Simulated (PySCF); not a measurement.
**[MnO3]-: structure of the singlet**

Aim: relax [MnO3]- as a singlet from a hand-made trigonal pyramidal geometry, check by its vibrations whether the end is a minimum, and collect its spectrum and constants.

The runs use PySCF 2.14.0; PBE, basis Mn def2-SVPD, O def2-SVPD, no relativity, density fitting.

## (1) Where the work starts

4 atoms, charge -1, spin multiplicity 1.

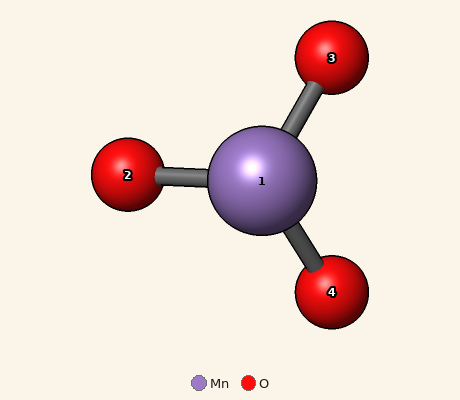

Start geometry, drawn with manganese light purple, oxygen red; atoms are numbered from 1 in the order of the file.

```xyz
4
charge -1 multiplicity 1
Mn    0.0000    0.0000    0.0000
O     1.4304    0.0000    0.7605
O    -0.7152    1.2387    0.7605
O    -0.7152   -1.2387    0.7605
```

## (2) Finding the electronic state

One driver script runs all steps and calls PySCF; scf.py shows how it sets up the SCF of each step. The optimiser is the driver's own. After this first run the driver tries any further starts and a stability analysis.

Input file scf.py:

```python
from pyscf import gto, scf, dft
mol = gto.M(atom='''
Mn     0.000000     0.000000     0.000000
O      1.430400     0.000000     0.760500
O     -0.715200     1.238700     0.760500
O     -0.715200    -1.238700     0.760500''',
    basis={'Mn': 'def2-SVPD', 'O': 'def2-SVPD'},
    charge=-1, spin=0)
mf = dft.RKS(mol, xc='PBE')
mf.grids.atom_grid = (50, 194)
aux = {'Mn': 'def2-universal-JKFIT', 'O': 'def2-universal-JKFIT'}
mf = mf.density_fit(auxbasis=aux)
mf.conv_tol = 1e-08
mf.diis_space = 10
mf.max_cycle = 60
mf.init_guess = 'minao'
mf.verbose = 4
mf.kernel()
```

Started as:

```console
$ OMP_NUM_THREADS=2 python axn.py task.json out
```

Standard output:

```text
init E= -1374.95783960639
  HOMO = -0.00789798554527277  LUMO = 0.0298996164396694  gap/eV = 1.02853
cycle= 1 E= -1367.43823365971  delta_E= 7.52  |g|=    5  |ddm|= 9.92
  HOMO = -0.282213844406279  LUMO = -0.261554369670018  gap/eV = 0.56217
cycle= 2 E= -1328.84143789607  delta_E= 38.6  |g|= 10.7  |ddm|= 14.8
cycle= 3 E= -1363.55023998471  delta_E= -34.7  |g|=  6.9  |ddm|= 9.01
  HOMO = -0.0957827843939593  LUMO = -0.0464157688552258  gap/eV = 1.34334
cycle= 4 E= -1370.81015562129  delta_E= -7.26  |g|=  5.2  |ddm|= 3.56
  HOMO = 0.0108495229716619  LUMO = 0.026957886262104  gap/eV = 0.43833
cycle= 5 E= -1366.40260156036  delta_E= 4.41  |g|= 6.69  |ddm|= 3.95
  HOMO = -0.0913803420081338  LUMO = -0.0680499642469763  gap/eV = 0.63485
cycle= 6 E= -1373.46419885247  delta_E= -7.06  |g|= 4.05  |ddm|= 2.83
  HOMO = -0.015149415387139  LUMO = -0.00673795791322895  gap/eV = 0.22889
cycle= 7 E= -1372.87197407726  delta_E= 0.592  |g|= 4.54  |ddm|=    1
  HOMO = -0.00612679604426924  LUMO = 0.00387742396206336  gap/eV = 0.27223
cycle= 8 E= -1373.09278287117  delta_E= -0.221  |g|= 4.38  |ddm|= 0.175
  HOMO = -0.0642666882934588  LUMO = -0.0358661037843606  gap/eV = 0.77282
cycle= 9 E= -1374.66391914403  delta_E= -1.57  |g|= 3.08  |ddm|= 2.03
  HOMO = -0.0366146673776901  LUMO = -0.000718656112486116  gap/eV = 0.97678
cycle= 10 E= -1373.78081256146  delta_E= 0.883  |g|= 3.81  |ddm|= 0.805
  HOMO = -0.0399299238619024  LUMO = -0.00306776202741377  gap/eV = 1.00307
cycle= 11 E= -1373.58587565496  delta_E= 0.195  |g|= 3.95  |ddm|=  0.1
  HOMO = 0.109136278278021  LUMO = 0.161679572226472  gap/eV = 1.42978
cycle= 12 E= -1372.15869994216  delta_E= 1.43  |g|= 3.82  |ddm|=  5.5
  HOMO = -0.101557372623184  LUMO = -0.0919576193758722  gap/eV = 0.26122
cycle= 13 E= -1372.67676256898  delta_E= -0.518  |g|= 4.75  |ddm|= 5.82
cycle= 14 E= -1369.66755377532  delta_E= 3.01  |g|= 5.97  |ddm|= 2.14
  HOMO = -0.102364961600503  LUMO = -0.0970343843711117  gap/eV = 0.14505
cycle= 15 E= -1369.80447150227  delta_E= -0.137  |g|= 5.96  |ddm|= 1.54
  HOMO = -0.107689053109256  LUMO = -0.103513813986463  gap/eV = 0.11361
cycle= 16 E= -1370.22783394769  delta_E= -0.423  |g|= 5.82  |ddm|= 2.15
  HOMO = -0.13769199607266  LUMO = -0.133860218325841  gap/eV = 0.10427
cycle= 17 E= -1368.77224535652  delta_E= 1.46  |g|= 6.28  |ddm|= 1.45
  HOMO = -0.135267174977373  LUMO = -0.127196589292354  gap/eV = 0.21961
cycle= 18 E= -1369.51710361059  delta_E= -0.745  |g|=  6.1  |ddm|= 1.78
  HOMO = -0.119066934914358  LUMO = -0.0931695977417735  gap/eV = 0.70470
cycle= 19 E= -1367.45047377209  delta_E= 2.07  |g|= 6.56  |ddm|= 2.22
  HOMO = -0.142011623144263  LUMO = -0.135478530634921  gap/eV = 0.17777
cycle= 20 E= -1368.24684519902  delta_E= -0.796  |g|= 6.41  |ddm|= 0.877
  HOMO = -0.103867793906585  LUMO = -0.090541093796296  gap/eV = 0.36264
cycle= 21 E= -1365.54427618596  delta_E=  2.7  |g|= 6.93  |ddm|= 1.23
  HOMO = -0.149080161235243  LUMO = -0.139777901679616  gap/eV = 0.25313
cycle= 22 E= -1366.41261601989  delta_E= -0.868  |g|= 6.73  |ddm|= 1.51
  HOMO = 0.113224176879251  LUMO = 0.155569346116914  gap/eV = 1.15227
cycle= 23 E= -1365.31994135139  delta_E= 1.09  |g|= 5.69  |ddm|= 23.1
  HOMO = -0.13866621927039  LUMO = -0.105420164679922  gap/eV = 0.90467
cycle= 24 E= -1363.77359985179  delta_E= 1.55  |g|= 6.84  |ddm|=   23
  HOMO = -0.0673626600572992  LUMO = -0.04558885032329  gap/eV = 0.59250
cycle= 25 E= -1364.60918229005  delta_E= -0.836  |g|= 7.15  |ddm|= 2.47
  HOMO = -0.0789552645675209  LUMO = -0.0653532748598713  gap/eV = 0.37013
cycle= 26 E= -1365.8137332922  delta_E= -1.2  |g|= 6.94  |ddm|= 0.816
  HOMO = -0.0888019777833438  LUMO = -0.0615748819009543  gap/eV = 0.74089
cycle= 27 E= -1364.60267234766  delta_E= 1.21  |g|= 7.08  |ddm|= 2.53
  HOMO = -0.0528685504270334  LUMO = -0.0316484393944494  gap/eV = 0.57743
cycle= 28 E= -1362.60970073183  delta_E= 1.99  |g|= 7.31  |ddm|= 3.33
  HOMO = -0.0610264100479694  LUMO = -0.0397856866123396  gap/eV = 0.57799
cycle= 29 E= -1365.54857816538  delta_E= -2.94  |g|= 6.83  |ddm|= 1.06
  HOMO = -0.05426286792519  LUMO = -0.0290365884472492  gap/eV = 0.68644
cycle= 30 E= -1362.01943459701  delta_E= 3.53  |g|= 7.44  |ddm|= 1.58
  HOMO = -0.0952642294507333  LUMO = -0.0744346576772648  gap/eV = 0.56680
cycle= 31 E= -1362.48500634451  delta_E= -0.466  |g|= 7.27  |ddm|= 1.58
  HOMO = -0.087722178898356  LUMO = -0.0704017305802704  gap/eV = 0.47131
cycle= 32 E= -1363.51842757005  delta_E= -1.03  |g|= 7.14  |ddm|=  2.1
  HOMO = -0.110188619797389  LUMO = -0.0928718402374114  gap/eV = 0.47121
cycle= 33 E= -1363.89523527512  delta_E= -0.377  |g|= 7.05  |ddm|= 0.709
  HOMO = 0.207523085392844  LUMO = 0.231015791068675  gap/eV = 0.63927
cycle= 34 E= -1319.51878082516  delta_E= 44.4  |g|= 10.7  |ddm|= 47.4
  HOMO = -0.306295302502771  LUMO = -0.285921971016465  gap/eV = 0.55439
cycle= 35 E= -1373.92184875357  delta_E= -54.4  |g|= 3.59  |ddm|= 47.3
  HOMO = 0.0824945673972035  LUMO = 0.104457001320621  gap/eV = 0.59763
cycle= 36 E= -1372.88285490552  delta_E= 1.04  |g|= 3.42  |ddm|= 4.15
  HOMO = -0.00323197599607861  LUMO = 0.0118735802000405  gap/eV = 0.41104
cycle= 37 E= -1374.1009787823  delta_E= -1.22  |g|= 3.07  |ddm|= 4.13
  HOMO = -0.00505593048874076  LUMO = 0.00500602335617284  gap/eV = 0.27380
cycle= 38 E= -1374.71092457686  delta_E= -0.61  |g|= 2.54  |ddm|= 2.47
  HOMO = 0.0533686975785379  LUMO = 0.0825455677729821  gap/eV = 0.79394
cycle= 39 E= -1375.77877362107  delta_E= -1.07  |g|= 0.937  |ddm|=  1.9
  HOMO = -0.00960846808520488  LUMO = 0.00251528922169244  gap/eV = 0.32990
cycle= 40 E= -1375.78279490764  delta_E= -0.00402  |g|= 0.976  |ddm|= 1.52
  HOMO = 0.00175079797195954  LUMO = 0.0222907983999367  gap/eV = 0.55892
cycle= 41 E= -1375.85409511979  delta_E= -0.0713  |g|= 0.75  |ddm|= 1.56
  HOMO = 0.0255578707893513  LUMO = 0.0482168390014157  gap/eV = 0.61658
cycle= 42 E= -1375.9502711479  delta_E= -0.0962  |g|= 0.453  |ddm|= 1.08
  HOMO = 0.0262657096703092  LUMO = 0.0460065666294602  gap/eV = 0.53718
cycle= 43 E= -1375.95609182187  delta_E= -0.00582  |g|= 0.429  |ddm|= 0.344
  HOMO = 0.022458245492158  LUMO = 0.0420328101176715  gap/eV = 0.53265
cycle= 44 E= -1375.97160541951  delta_E= -0.0155  |g|= 0.29  |ddm|= 0.207
  HOMO = 0.018635254002604  LUMO = 0.0397357098493464  gap/eV = 0.57417
cycle= 45 E= -1375.98319925648  delta_E= -0.0116  |g|= 0.135  |ddm|= 0.223
  HOMO = 0.0175786563327658  LUMO = 0.0382758216107541  gap/eV = 0.56320
cycle= 46 E= -1375.98597485436  delta_E= -0.00278  |g|= 0.045  |ddm|= 0.181
  HOMO = 0.0173989603483298  LUMO = 0.0381164898906682  gap/eV = 0.56375
cycle= 47 E= -1375.98627672709  delta_E= -0.000302  |g|= 0.0158  |ddm|= 0.0623
  HOMO = 0.0169298236953628  LUMO = 0.0375811140587958  gap/eV = 0.56195
cycle= 48 E= -1375.98630198684  delta_E= -2.53e-05  |g|= 0.00884  |ddm|= 0.0262
  HOMO = 0.017044930667653  LUMO = 0.037689265869318  gap/eV = 0.56176
cycle= 49 E= -1375.98631788826  delta_E= -1.59e-05  |g|= 0.00355  |ddm|= 0.00939
  HOMO = 0.0170228438333506  LUMO = 0.0376976960812103  gap/eV = 0.56259
cycle= 50 E= -1375.98632070454  delta_E= -2.82e-06  |g|= 0.00054  |ddm|= 0.00395
  HOMO = 0.0170177073566222  LUMO = 0.0376939832463715  gap/eV = 0.56263
cycle= 51 E= -1375.98632076686  delta_E= -6.23e-08  |g|= 7.63e-05  |ddm|= 0.000727
  HOMO = 0.0170182924057234  LUMO = 0.0376937339609328  gap/eV = 0.56261
cycle= 52 E= -1375.98632076804  delta_E= -1.18e-09  |g|= 1.87e-05  |ddm|= 7.96e-05
  HOMO = 0.0170182073950986  LUMO = 0.0376936103207752  gap/eV = 0.56261
Extra cycle  E= -1375.98632076203  delta_E= 6.01e-09  |g|= 0.000164  |ddm|= 0.000187
converged SCF energy = -1375.98632076203
```

This step, with its further starts and checks, ran for 22 s (2 threads of AMD EPYC 9R14 (Zen 4), shared host).

Energies from each starting density:

| start | energy (Eh) |
| --- | --- |
| the minimal-basis guess | -1375.986321 |
| a thermally smeared density | -1375.986321 |
| a smeared PBE density | -1375.986321 |

No lower closed-shell solution turned up from the other starts or in the test of internal stability.

## (3) Relaxation: trigonal pyramidal start, singlet

The program finds C3v symmetry in the start, which this walk keeps. The walk stops when the largest gradient is under 0.0003 Eh/bohr and the energy has settled too.

scf.py, as its differences from that of step 2:

```diff
@@ -3,4 +3,4 @@
-Mn     0.000000     0.000000     0.000000
-O      1.430400     0.000000     0.760500
-O     -0.715200     1.238700     0.760500
-O     -0.715200    -1.238700     0.760500''',
+Mn    -0.000000     0.000000    -0.354561
+O      1.430364     0.000000     0.405939
+O     -0.715182     1.238731     0.405939
+O     -0.715182    -1.238731     0.405939''',
@@ -16 +15,0 @@
-mf.init_guess = 'minao'
```

The optimiser's trace:

| step | energy (Eh) | change (kJ/mol) | largest symmetric gradient (Eh/bohr) |
| --- | --- | --- | --- |
| 0 | -1375.986321 | 0.00 | 0.11901 |
| 1 | -1376.030806 | -116.80 | 0.05834 |
| 2 | -1376.041814 | -145.70 | 0.03067 |
| 3 | -1376.046153 | -157.09 | 0.01494 |
| 4 | -1376.047746 | -161.27 | 0.00681 |
| 5 | -1376.048295 | -162.71 | 0.00296 |
| 6 | -1376.048462 | -163.15 | 0.00113 |
| 7 | -1376.048490 | -163.23 | 0.00021 |
| 8 | -1376.048491 | -163.23 | 0.00023 |

The walk took 18 s.

Positions (Å) and forces (eV/Å) along the way:

```
step 0
Mn   0.000   0.000  -0.355  -0.022   0.000   6.120
O    1.430   0.000   0.406   0.876   0.000  -2.020
O   -0.715   1.239   0.406  -0.427   0.751  -2.050
O   -0.715  -1.239   0.406  -0.427  -0.751  -2.050
step 1
Mn   0.000   0.000  -0.166   0.049   0.000   3.000
O    1.536   0.000   0.343  -0.278   0.000  -0.993
O   -0.768   1.330   0.343   0.115  -0.219  -1.003
O   -0.768  -1.330   0.343   0.115   0.219  -1.003
step 4
Mn   0.000   0.000   0.109   0.033   0.000   0.350
O    1.605   0.000   0.251  -0.193   0.000  -0.121
O   -0.803   1.390   0.251   0.080  -0.182  -0.114
O   -0.803  -1.390   0.251   0.080   0.181  -0.114
step 8
Mn   0.000   0.000   0.216   0.037   0.000  -0.001
O    1.608   0.000   0.216  -0.014   0.000   0.000
O   -0.804   1.393   0.216  -0.012  -0.019   0.000
O   -0.804  -1.393   0.216  -0.012   0.019   0.000
```

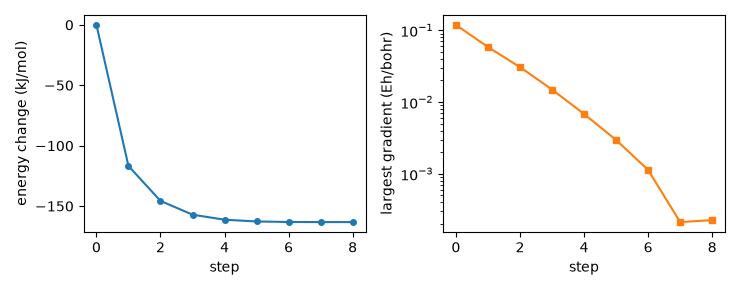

Energy and largest gradient along the walk.

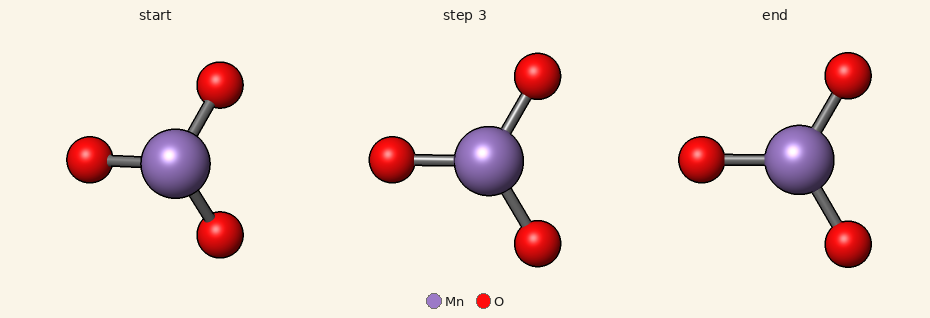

The geometry along the walk, at one scale.

It settles in D3h symmetry, 163.2 kJ/mol below the start, after 8 steps: Mn–O 1.608 Å (×3); O–Mn–O 120.0° (×3).

## (4) Is it a minimum? Harmonic modes

The point is checked on the finer grid, and tightened if its gradient asks for it. The Hessian and the dipole derivatives come from central differences of analytic gradients, with steps of 0.02 bohr.

scf.py, as its differences from that of step 3:

```diff
@@ -3,4 +3,4 @@
-Mn    -0.000000     0.000000    -0.354561
-O      1.430364     0.000000     0.405939
-O     -0.715182     1.238731     0.405939
-O     -0.715182    -1.238731     0.405939''',
+Mn    -0.000000     0.000000    -0.000000
+O      1.607460    -0.000000    -0.000000
+O     -0.803730     1.392101    -0.000000
+O     -0.803730    -1.392101     0.000000''',
@@ -10 +10 @@
-mf.grids.atom_grid = (50, 194)
+mf.grids.atom_grid = (75, 302)
@@ -13 +13 @@
-mf.conv_tol = 1e-08
+mf.conv_tol = 1e-10
```

This SCF starts from the last density.

SCF at the final geometry:

```text
init E= -1376.04849865652
  HOMO = 0.00297741862336398  LUMO = 0.0397948697146365  gap/eV = 1.00185
cycle= 1 E= -1376.04849865639  delta_E= 1.32e-10  |g|= 2.83e-05  |ddm|= 1.52e-05
  HOMO = 0.00296999545089704  LUMO = 0.0397882717893704  gap/eV = 1.00188
cycle= 2 E= -1376.04849864418  delta_E= 1.22e-08  |g|= 0.000293  |ddm|= 0.000158
  HOMO = 0.00297678205271268  LUMO = 0.0397943162252123  gap/eV = 1.00186
cycle= 3 E= -1376.04849865652  delta_E= -1.23e-08  |g|= 6.56e-07  |ddm|= 0.000144
  HOMO = 0.00297677487001646  LUMO = 0.0397943064482156  gap/eV = 1.00186
cycle= 4 E= -1376.04849865653  delta_E= -7.05e-12  |g|= 1.91e-07  |ddm|= 5.02e-07
  HOMO = 0.00297676097085553  LUMO = 0.03979428454132  gap/eV = 1.00186
Extra cycle  E= -1376.04849865651  delta_E= 1.5e-11  |g|= 1.09e-06  |ddm|= 7.95e-07
converged SCF energy = -1376.04849865651
```

The whole step took 20 s.

Geometry: D3h; Mn–O 1.607 Å (×3); O–Mn–O 120.0° (×3).

Harmonic modes (main isotopes):

| symmetry | ω (cm⁻¹) | IR (km/mol) | type |
| --- | --- | --- | --- |
| a2'' | 142 | 1.9 | bend |
| e' | 332 | 0.0 | bend |
| a1' | 888 | 0.0 | stretch |
| e' | 977 | 493 | stretch |

All wavenumbers are real: a minimum.

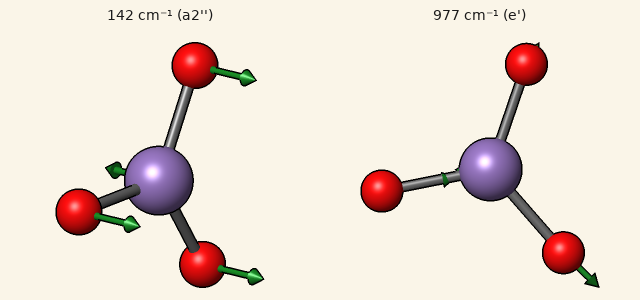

How the atoms move in 2 of the modes.

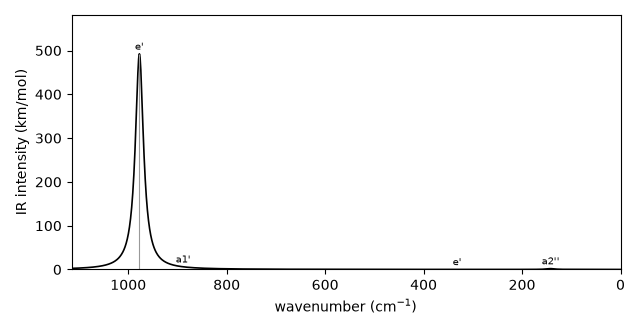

The harmonic infrared spectrum (widths in cm⁻¹). Lines are broadened to a width of 20 cm⁻¹ (Lorentzian).

Properties at this point:

* Dipole moment about the centre of mass: 0.00 D
* Highest occupied level: 0.08 eV
* Lowest empty level: 1.08 eV
* Rotational constants: 0.2719, 0.2719, 0.136 cm⁻¹
* Zero-point energy: 21.8 kJ/mol
* Principal polarisabilities: 44.8, 60.4, 60.4 bohr³
* Principal traceless quadrupole moments about the centre of mass: -4.44, -4.44, 8.88 D Å
* Entropy at 298.15 K and 1 bar: 278.2 J/(mol K)
* Heat capacity Cp at 298.15 K: 60.3 J/(mol K)
* Enthalpy at 298.15 K above 0 K: 14.01 kJ/mol
* Rotational symmetry number: 6

Populations by atom (charges in e):

| atom | Mulliken | Löwdin | polar tensor | Mayer order to Mn1 |
| --- | --- | --- | --- | --- |
| Mn1 | 1.19 | 0.98 | 0.96 | – |
| O2,3,4 | -0.73 | -0.66 | -0.65 | 1.30 |

Outer orbital energies (eV). occupied: -4.06, -3.78, -3.78, -2.68, -2.42, -2.42, -1.53, 0.08; empty: 1.08, 1.08, 3.00, 3.00.

Mulliken populations on Mn1: s 6.59, p 12.10, d 5.12, f 0.01.

## (5) Stability of the closed shell

At the lowest minimum the closed shell is tested against spin polarisation, on the (50, 194) grid. It is stable.

## (6) What came out

| quantity | value |
| --- | --- |
| minimum | singlet, D3h |
| geometry | Mn–O 1.607 Å (×3); O–Mn–O 120.0° (×3) |
| wavenumbers (cm⁻¹) | 142 (a2''), 332 (e'), 888 (a1'), 977 (e') |
| dipole moment (centre of mass) | 0.00 D |
| highest occupied, lowest empty level | 0.08, 1.08 eV |
| polar-tensor charge of Mn1 | +0.96 e |
| zero-point energy | 21.8 kJ/mol |
| entropy at 298.15 K | 278.2 J/(mol K) |

What this shows: The trigonal pyramidal start (C3v) ends in a minimum of D3h symmetry. In the infrared the band at 977 cm⁻¹ (e', stretch) leads. Other starts or spin states, not run here, may lie lower. The highest occupied level lies above zero: either self-interaction error lifts it or the extra electron is not bound, and the basis holds it in place.

The search up to here ran for 63 s (2 threads of AMD EPYC 9R14 (Zen 4), shared host).
